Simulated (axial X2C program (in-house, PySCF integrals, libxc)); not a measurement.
## Relativistic diatomic calculation, with input and output: SeO⁺

System: SeO⁺. The reference is closed-shell SeO²⁺; the roots are the vertical energy changes on adding an electron to it, which gives states of SeO⁺. The distance is the PBE0 minimum at charge 1.
Method: EOM-EA-CCSD, two-component X2C with atomic mean-field Coulomb and Gaunt terms, Se dyall-acv3z, O dyall-av3z (cores contracted) (axial X2C program (in-house, PySCF integrals, libxc)).

## Key numbers

- outcome: converged
- HF energy of the reference SeO²⁺: −2501.18312 hartree
- MP2 energy of the reference SeO²⁺: −2501.61089 hartree
- CCSD energy of the reference SeO²⁺ (with the MP2 share of the virtual spinors left out of the coupled-cluster step): −2501.59008 hartree
- CCSD(T) energy of the reference SeO²⁺: −2501.61543 hartree
- T1 diagnostic (spinor form; for a closed shell √2 times the usual value): 0.063
- hardware: 1 thread of Arm Neoverse V2, 112 GiB of memory available, shared host
- wall time: 11 s
- peak memory: 0.66 GiB

## Input
```
{"zs": [34, 8], "q": 1, "bas": ["dyall-acv3z", "dyall-av3z"], "r0": 1.64, "eom": "ea", "thr": -2.0, "nmax": 92, "grid": [1, 0.96, 1.045, 0.92, 1.09, 1.15]}
```

The line is the task of a batch: nuclear charges, charge, bases, a first guess of the distance and further settings. This report covers the levels named above. The log is that of the reference distance 1.57 Å.

Launched within a batch (the task file carries these settings):
```bash
python <driver script> task.json out
```

## Log
```
two-component X2C + atomic mean field  HF
basis functions 172  fitting functions 936  grid points 5071
iter        total energy     max residual
   1      -2501.155464910     1.81e-01
   2      -2501.180952963     9.13e-03
   3      -2501.180669103     1.39e-02
   4      -2501.182473539     3.48e-03
   5      -2501.182637781     1.21e-03
   6      -2501.182684469     1.00e-03
   7      -2501.182742039     9.67e-04
   8      -2501.182851707     8.44e-04
   9      -2501.182977087     6.28e-04
  10      -2501.183085461     3.61e-04
  11      -2501.183115566     9.77e-05
  12      -2501.183116460     6.81e-05
  13      -2501.183116897     2.66e-05
  14      -2501.183116945     8.05e-06
  15      -2501.183116947     2.06e-06
  16      -2501.183116947     2.36e-07
converged
one-electron -3631.53840340  Coulomb 1133.92534640  exact exchange -94.34950753  xc functional 0.00000000  nuclear repulsion 91.67910915  atomic mean-field constant -0.89966157
correlated 10  virtual 246  natural virtual 92  E(MP2) -0.427768998  MP2 remainder -0.036724919
iter   CCSD correlation   residual
   1     -0.329185087   3.26e-01
   2     -0.360810969   2.10e-01
   3     -0.367352973   5.07e-02
   4     -0.369369127   2.74e-02
   5     -0.370252605   1.13e-02
   6     -0.370181548   3.93e-03
   7     -0.370176968   1.97e-03
   8     -0.370237388   7.66e-04
   9     -0.370240389   2.67e-04
  10     -0.370239518   9.80e-05
  11     -0.370241520   3.37e-05
  12     -0.370240920   1.37e-05
  13     -0.370241185   7.63e-06
  14     -0.370240968   4.16e-06
  15     -0.370240930   1.99e-06
  16     -0.370240916   8.59e-07
(T) -0.025343158286699058  T1 0.0634  D1 0.1317  max T2 0.117
EOM-EA-CCSD roots
2*Omega      energy/Eh   energy/eV  one-particle weight
    1      -0.66874469    -18.1975      0.959
    1      -0.47562161    -12.9423      0.961
    1      -0.43640980    -11.8753      0.000
    1      -0.43002983    -11.7017      0.001
    1      -0.39174028    -10.6598      0.006
    3      -0.66519237    -18.1008      0.961
    3      -0.42560857    -11.5814      0.001
    3      -0.40939312    -11.1402      0.005
    3      -0.37572311    -10.2239      0.000
    5      -0.41917883    -11.4064      0.000
    5      -0.37780655    -10.2806      0.001
    7      -0.35578018     -9.6813      0.001
```

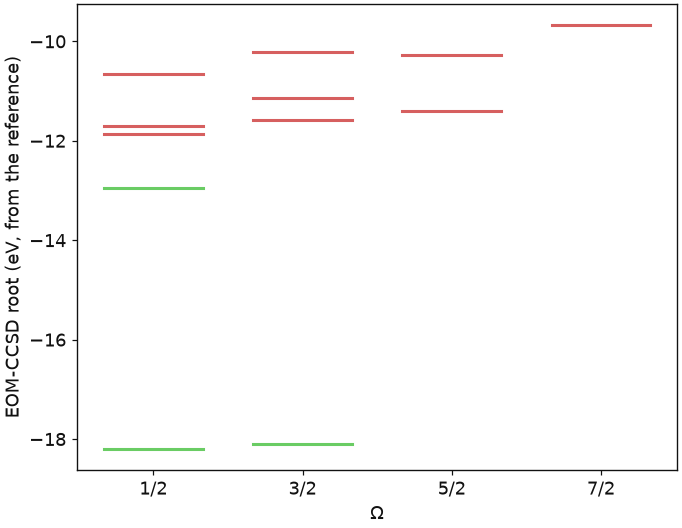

Figure 1. EOM-CCSD roots by Ω at 1.57 Å; roots whose one-particle weight is under 0.8 have the second colour. The lowest has Ω = 1/2 and lies at −18.197 eV, with one-particle weight 0.96. 9 of the 12 roots are less well described at this level.
